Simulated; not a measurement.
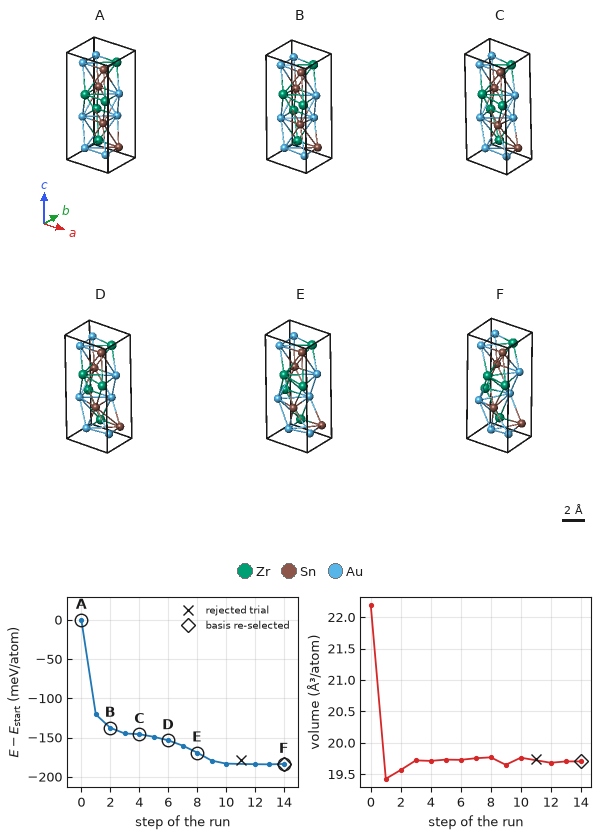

Frames of a relaxation of crystalline Zr$_{5}$Sn$_{4}$Au$_{7}$ (a generated structure, set up in P1) (coarse preliminary run), marked on the history of the run. The picture is a ball-and-stick view of the cell of the calculation, seen from a free direction.

Case: elements placed on the hcp lattice with unlike neighbours.

Level of theory: DFT PBEsol, scalar-relativistic, plane waves, PAW. (plane-wave cutoff 420 eV; k-point mesh 3 × 3 × 2; occupations gaussian; smearing width 0.1 eV; mesh shifted by (0, 0, 0.5); no spin polarisation; cell and atoms relaxed; force threshold 0.04 eV/Å; at most 50 steps)

What happens along the run?

The largest move relative to the cell is that of a Zr atom, 0.94 Å roughly along [−2 −3 0]. By element the largest moves are Zr 0.94 Å, Sn 0.90 Å, Au 0.85 Å. The drawn cell changes as follows: a 6.351 → 6.319 Å (−0.5 %), b 6.351 → 6.000 Å (−5.5 %), c 10.162 → 9.848 Å (−3.1 %), α 90.0° → 87.6°, β 90.0° → 91.0°, γ 120.0° → 122.3°; the volume changes by −11.2 %. Some distances before and after: Sn–Zr 4.422 → 2.984 Å, Au–Zr 4.475 → 3.129 Å, Au–Sn 4.481 → 3.149 Å, Zr–Zr 4.463 → 3.170 Å. New near contacts form, among them: Au–Zr (4.47 → 3.13 Å), Sn–Zr (4.42 → 2.98 Å), Zr–Zr (4.46 → 3.17 Å). Near contacts open, among them: Au–Zr (3.13 → 4.41 Å). The space group stays P1 (No. 1). After 12 accepted moves (14 points after the start) the energy has fallen by 184 meV per atom. The largest force component goes from 0.8 to 0.032 eV/Å. The pressure goes from −11.15 to 0.00 GPa. The line search rejected the trial step at point 11 of the run, counted from 0. At 1 point the geometry stayed and the basis and grid were re-selected for the new cell (energy shift of 0.5 meV per atom at most each time). Cost: 8.2 min on 4 threads of Intel(R) Xeon(R) Processor @ 2.50GHz (Skylake/Cascade Lake), on a shared host, peak memory 1.5 GiB. Energy changes below include the shifts from bases selected anew. From step 0 to 2: Zr atoms move most (0.19 Å), volume −11.8 %, energy −138 meV per atom. From step 2 to 4: a Zr atom moves most (0.26 Å), volume +0.7 %, energy −8.1 meV per atom. From step 4 to 6: a Sn atom moves most (0.37 Å), energy −7.8 meV per atom. From step 6 to 8: a Zr atom moves most (0.36 Å), volume +0.2 %, energy −15.6 meV per atom. From step 8 to 14: a Zr atom moves most (0.31 Å), volume −0.3 %, energy −14.5 meV per atom.
